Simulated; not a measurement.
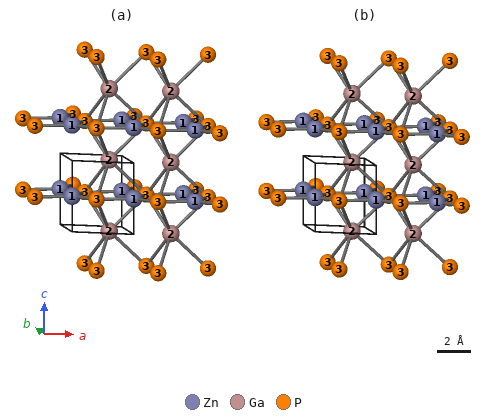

The structure of solid ZnGaP (a generated structure, set up in P-6m2) before (left) and after (right) a relaxation, at one scale.

A ball-and-stick model of the cell of the calculation, repeated 2 × 1 × 2 with one cell outlined, seen slightly off an axis.

The run lets cell and atoms move.

Theory: Kohn-Sham DFT of a periodic cell, PBE, built-in PAW.

Input
```yaml
crystal:
  lattice:
    - [4.01594, 0.0, 0.0]
    - [-2.00797, 3.47791, 0.0]
    - [0.0, 0.0, 4.4042]
  atoms:
    - { symbol: Zn, position: [0.0, 0.0, 0.5] }
    - { symbol: Ga, position: [0.66667, 0.33333, 0.0] }
    - { symbol: P, position: [0.33333, 0.66667, 0.5] }
hamiltonian:
  xc: pbe
  pseudopotentials: { kind: paw }
kpoints:
  mp_grid: { grid: [8, 8, 6] }
scf:
  occupations: { method: fermi_dirac, width: 0.05 }
output:
  forces: true
  stress: true
  eigenvalues: true
relax:
  f_tol: 0.01
  max_steps: 40
  cell: { stress_tol: 0.05, p_target: 2.0 }
```

Launched with:
```bash
dft run input.yaml --threads 2 --pin off --max-ram 5632MiB --backend cpu --events-out ev --progress --plain --runs-dir out
```

What changed between the two?

Answer. Over 3 accepted moves (4 points after the start) the energy rises by 5.8 meV per atom. With the target pressure of 2 GPa, the enthalpy E + pV changes by −6.8 meV per atom. All forces vanish by symmetry, so only the cell relaxes. The pressure goes from −0.06 to 2.03 GPa. The SCF was repeated once at an unchanged geometry on a basis and grid sized afresh for the cell, which shifted the energy by 0.3 meV per atom at most. No atom moves by more than 0.005 Å relative to the cell. Cell: a = b 4.016 → 3.985 Å (−0.8 %), c 4.404 → 4.251 Å (−3.5 %). Volume −4.9 %. Among the contacts that change: Ga2–P3 3.198 → 3.132 Å, Zn1–P3 2.319 → 2.301 Å. The space group stays P-6m2 (No. 187).

Cost: the PBE cell relaxation behind this (3 atoms in its input) needed 17 s of wall time on 2 threads of Arm Neoverse V1, with a peak memory of 0.39 GiB. The host was shared with other jobs. The program was a development build.
